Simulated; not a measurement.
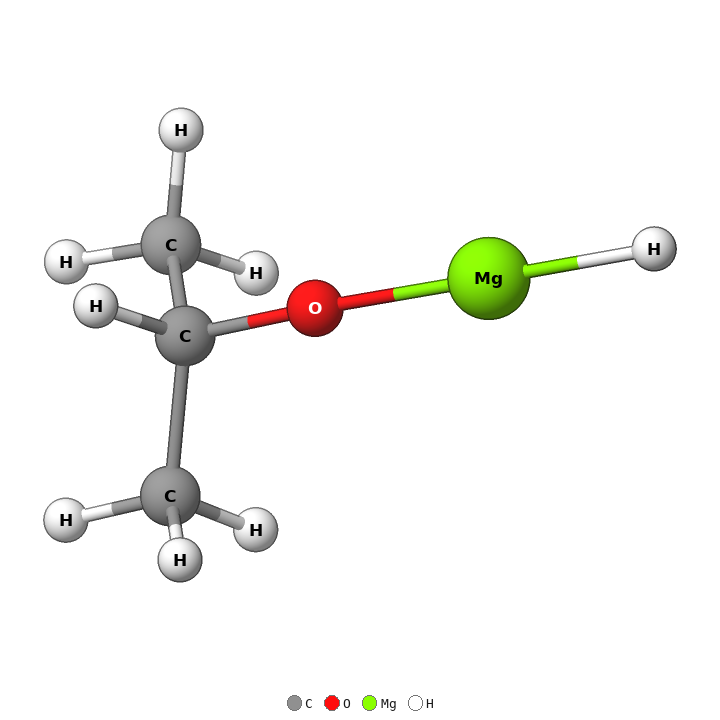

The structure as it stands in the input.

Input:

```yaml
crystal:
  periodic: [false, false, false]
  atoms:
    - {symbol: C, position_ang: [-0.569407, -0.578679, -1.289546]}
    - {symbol: C, position_ang: [-0.380038, -0.328851, 0.198754]}
    - {symbol: C, position_ang: [0.858489, -1.039978, 0.721826]}
    - {symbol: O, position_ang: [-0.310775, 1.026506, 0.460642]}
    - {symbol: Mg, position_ang: [-0.094855, 2.763066, 0.698747]}
    - {symbol: H, position_ang: [-1.465433, -0.067688, -1.649213]}
    - {symbol: H, position_ang: [0.291429, -0.194975, -1.845958]}
    - {symbol: H, position_ang: [-0.671247, -1.645475, -1.506898]}
    - {symbol: H, position_ang: [-1.254510, -0.751406, 0.722650]}
    - {symbol: H, position_ang: [1.749727, -0.666059, 0.208284]}
    - {symbol: H, position_ang: [0.797568, -2.120002, 0.562126]}
    - {symbol: H, position_ang: [0.977595, -0.857028, 1.792181]}
    - {symbol: H, position_ang: [0.091854, 4.425868, 0.941107]}
basis:
  gaussian: {orbitals: def2-SVP}
hamiltonian: {xc: {name: r2SCAN}, dispersion: d4}
md: {timestep: 0.5 fs, n_steps: 30, ensemble: nvt_nose_hoover, temperature: 500, initial_velocities: maxwell_boltzmann, seed: 427}
```

Command:

```sh
dft run in.yaml --threads 4 --pin off --events-out ev --progress --plain --max-ram 10444MiB
```

Output (its end):

```
mean field -10723.75774914 eV, -394.0908284567 hartree, gradient 2.5e-5 eV, S^2 0.000000; 1 other end points of the search recorded, 0 dependent functions left out
the calculation of the forces begins
reference -10723.75776488 eV, -394.0908290352 hartree; 23, 23 occupied and 91, 91 virtual orbitals, 1260 factors
md step    30: t =    15.00 fs  T =   290.8 K  F+E_penalty+E_count = -10723.82024331 eV  E_kin = 0.413439 eV  conserved = -10723.41032953 eV  (30 SCF iters, 13 dispersion substeps)
Total energy: -10723.82025905 eV, -394.0931256536 hartree
Atom 0 at    -0.571745    -0.597317    -1.281856 Å, force     0.159240     0.022718    -0.736364 eV/Å
Atom 1 at    -0.363000    -0.292198     0.192033 Å, force     1.594065    -0.624843    -0.549869 eV/Å
Atom 2 at     0.854561    -1.024108     0.735509 Å, force    -0.025262    -1.015902     0.227108 eV/Å
Atom 3 at    -0.291943     1.030876     0.413367 Å, force     0.380936     1.591142     0.113295 eV/Å
Atom 4 at    -0.102214     2.739088     0.722839 Å, force     0.048999     1.378976     0.071792 eV/Å
Atom 5 at    -1.367718     0.081792    -1.616774 Å, force    -0.206713    -0.072928    -0.210009 eV/Å
Atom 6 at     0.335937    -0.352270    -1.951087 Å, force    -0.978447    -0.591359     1.031782 eV/Å
Atom 7 at    -0.943068    -1.645761    -1.392901 Å, force     0.444736     0.439153    -0.317206 eV/Å
Atom 8 at    -1.182713    -0.628396     0.766866 Å, force    -1.789682    -1.163416     0.652866 eV/Å
Atom 9 at     1.768226    -0.677160     0.243973 Å, force     0.282764     0.265105    -0.027581 eV/Å
Atom 10 at     0.755316    -2.102269     0.459025 Å, force     0.133807     0.317006     0.361787 eV/Å
Atom 11 at     0.959234    -0.942485     1.847943 Å, force    -0.062917     0.038233    -0.626944 eV/Å
Atom 12 at    -0.058049     4.494812     0.862091 Å, force     0.018472    -0.583885     0.009342 eV/Å
Dipole moment:     0.025654    -0.082384     0.090702 e Å
```

The calculation finished and met its thresholds.

A run of the calculation behind this (13 atoms in its input) needed 63 s of wall time on 4 threads of Arm Neoverse V2. The host was shared with other jobs. The program was a development build.
